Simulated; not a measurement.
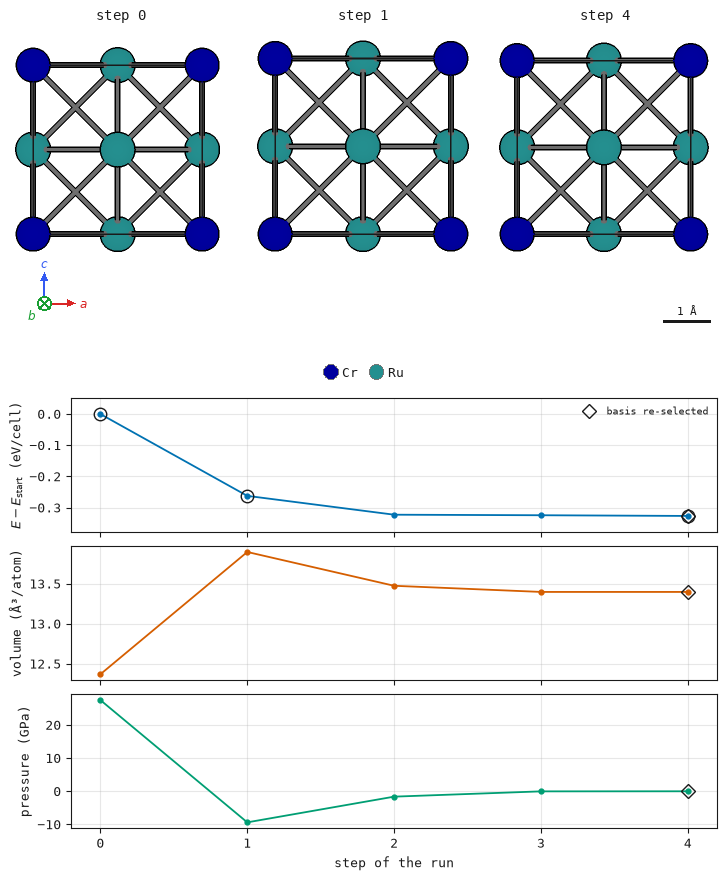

Frames of a relaxation of solid CrRu$_{3}$ (built on the Cu3Au (L1_2)_221 type) (coarse preliminary run), marked on the history of the run. A ball-and-stick model of the cell of the calculation, seen along the b axis.

Case: Cu3Au (L1_2) type (Pm-3m, No. 221).

Computed with DFT PBE, scalar-relativistic, plane waves, PAW.

Input file:
```yaml
crystal:
  lattice:
    - [3.6711904478, 0.0, 0.0]
    - [0.0, 3.6711904478, 0.0]
    - [0.0, 0.0, 3.6711904478]
  atoms:
    - { symbol: Cr, position: [0.0, 0.0, 0.0], spin: 0.22 }
    - { symbol: Ru, position: [0.0, 0.5, 0.5] }
    - { symbol: Ru, position: [0.5, 0.0, 0.5] }
    - { symbol: Ru, position: [0.5, 0.5, 0.0] }
basis:
  ecutwfc: 420
kpoints:
  mp_grid: { grid: [6, 6, 6] }
hamiltonian:
  xc: pbe
scf:
  occupations: { method: gaussian, width: 0.1 }
  lower_state_search: "off"
output:
  forces: true
  stress: true
  eigenvalues: true
  populations: true
magnetization:
  spin_polarized: true
relax:
  adjacent_minimum: "off"
  f_tol: 0.04
  max_steps: 70
  cell: { stress_tol: 0.4 }
```

Launched with:
```bash
dft run input.yaml --threads 1 --pin off --max-ram 2560MiB --backend cpu --events-out ev --progress --plain --runs-dir out
```

**What happens along the run?**

The atoms keep their places relative to the cell (all moves are under 0.005 Å). Cell: a = b = c 3.671 → 3.770 Å (+2.7 %). Volume +8.3 %. Some distances before and after: Ru2–Ru3 2.596 → 2.666 Å, Cr1–Ru2 2.596 → 2.666 Å. The space group stays Pm-3m (No. 221). The energy falls by 0.326 eV per cell of the calculation in 3 accepted moves (4 points after the start). All forces vanish by symmetry, so only the cell relaxes. The pressure goes from 27.52 to 0.01 GPa. At 1 point the geometry stayed and the basis and grid were re-selected for the new cell (energy shift of 2.2 meV per cell of the calculation at most each time). Cost: 50 s on 1 thread of Arm Neoverse V1, with other jobs on the host, peak memory 0.36 GiB. Energy changes below include the shifts from bases selected anew. From step 0 to 1: volume +12.3 %, energy −0.262 eV per cell of the calculation. From step 1 to 4: volume −3.6 %, energy −64.3 meV per cell of the calculation.

| step | E − E(0), meV/atom | pressure, GPa | volume, Å³/atom | note |
| --- | --- | --- | --- | --- |
| 0 | 0.00 | 27.52 | 12.370 |  |
| 1 | -65.53 | -9.37 | 13.897 |  |
| 2 | -80.61 | -1.61 | 13.475 |  |
| 3 | -81.05 | -0.02 | 13.398 |  |
| 4 | -81.61 | 0.01 | 13.398 | same geometry, new basis |
